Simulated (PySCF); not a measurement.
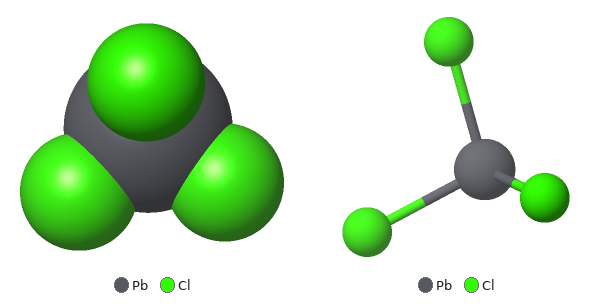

Both panels show the same species.

Charge −1, singlet. The computed structure is the end point of a PBE0/def2-SVPD with core potentials optimisation.

What does the picture show?

It has 4 atoms: 1 lead and 3 chlorine (PbCl₃⁻). The point group is C3v. Coordination: 1 Pb trigonal pyramidal.

More results for the same structure follow; atom numbers are the same in all pictures, views and colours differ.

### Electronic properties

Method: RKS-based PBE0, Pb def2-SVPD with ECP60, Cl def2-SVPD; scalar-relativistic core potentials; density fitting (PySCF 2.14.0).

Predict the main results.

- HOMO energy (Kohn–Sham orbital): −3.45 eV
- mean static polarisability: 106.9 bohr³
- ideal-gas entropy at 298 K (rigid rotor, harmonic): 367.8 J/(mol K)
- harmonic zero-point energy: 5.8 kJ/mol

### Thermal motion

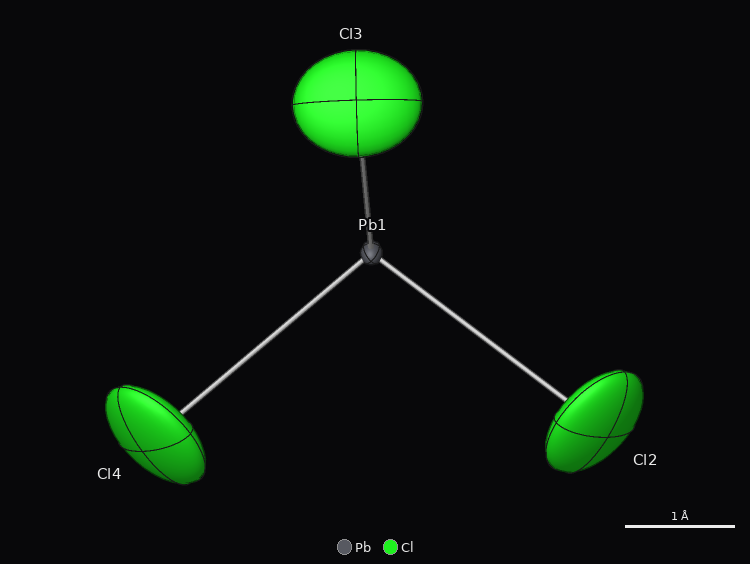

Displacement ellipsoids at the 50 % level, enlarged 2 times, from the internal vibrations of the free molecule (harmonic, no overall translation or rotation; no half-axis is drawn under 0.075 Å). Vibrations computed with RKS-based PBE0, Pb def2-SVPD with ECP60, Cl def2-SVPD; scalar-relativistic core potentials; density fitting (PySCF 2.14.0). Temperature: 600 K.

Question: Which atom has the largest mean-square displacement?

Answer: Cl2, Cl3, Cl4, with U_eq = 0.0229 Å².

Give the displacement parameters, one line for each set of equivalent atoms.

| atom | U_eq (Å²) | rms amplitudes (Å) |
| --- | --- | --- |
| Pb1 | 0.0015 | 0.033, 0.033, 0.048 |
| Cl2, Cl3, Cl4 | 0.0229 | 0.071, 0.161, 0.194 |

### Vibrations

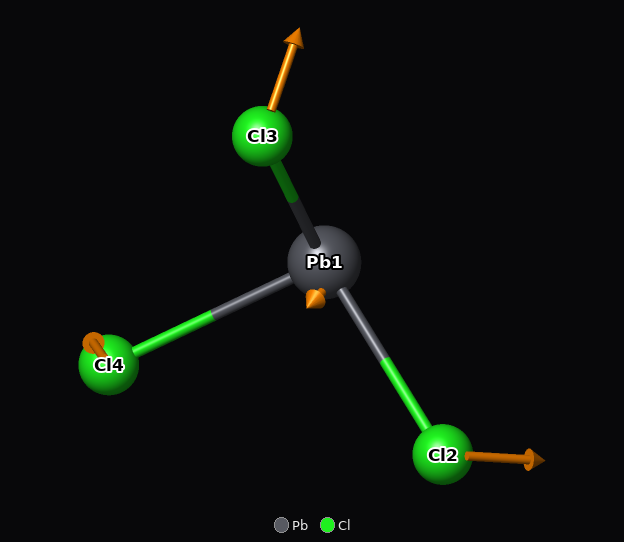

The arrows show one normal mode. Harmonic vibrations computed with RKS-based PBE0, Pb def2-SVPD with ECP60, Cl def2-SVPD; scalar-relativistic core potentials; density fitting (PySCF 2.14.0) at a stationary point of the same level.

Question: What kind of motion is it?

Answer: Mostly Cl–Pb–Cl bending.

Question: Estimate its harmonic wavenumber.

Answer: 81 cm⁻¹, symmetry a1 in C3v, infrared intensity 6.3 km/mol; it is mode 3 of 6 counted from the lowest.

Timing: of two timed runs behind this (inputs of 4 atoms), the shorter took 20 s of wall time and the longer 37 s, on 4 threads (processor not recorded).
